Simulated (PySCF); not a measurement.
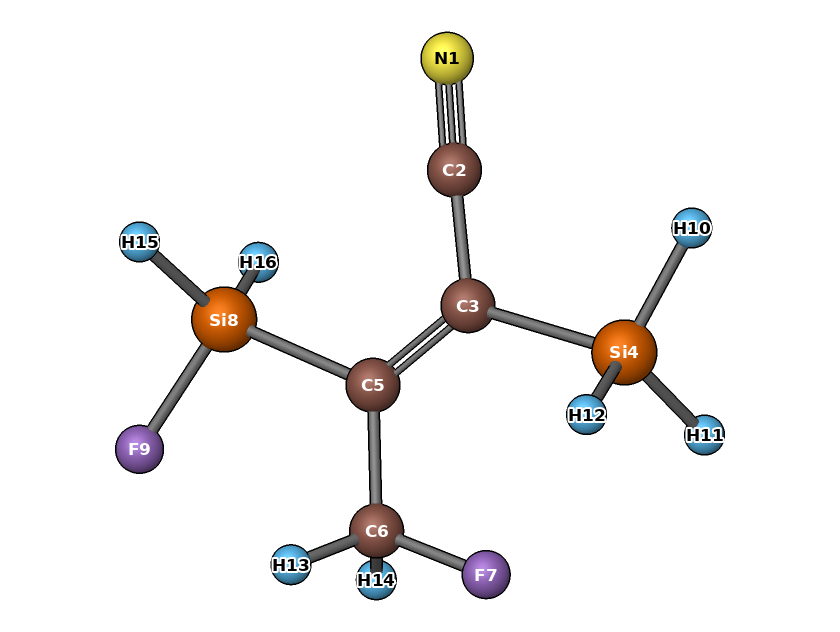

The questions are on IAO charges. The computed structure is the end point of a GFN2-xTB optimisation. No frequency run is at hand to confirm it as a minimum. Properties computed with PBE0/pcSseg-1, gas phase (PySCF 2.14.0).

### Which atom carries the highest charge (most positive or least negative)?

Si8 (1.09 e).

### And the lowest?

F9 (−0.55 e).

Give the IAO charges atom by atom.

```tsv
atom	value (e)
N1	−0.24
C2	0.12
C3	−0.30
Si4	0.63
C5	−0.25
C6	0.03
F7	−0.31
Si8	1.09
F9	−0.55
H10	−0.11
H11	−0.10
H12	−0.10
H13	0.17
H14	0.17
H15	−0.12
H16	−0.12
```

The geometry is semi-empirical. Around Si such bond lengths and angles can be off by a tenth of an ångström or more and by several degrees, and values that hang on the shape move with them.

Run time: the PBE0/pcSseg-1 NMR shielding run behind this (16 atoms in its input) took 77 s of wall time on one thread of Arm Neoverse N1, with a peak memory of 0.91 GiB. The host was shared with other jobs.
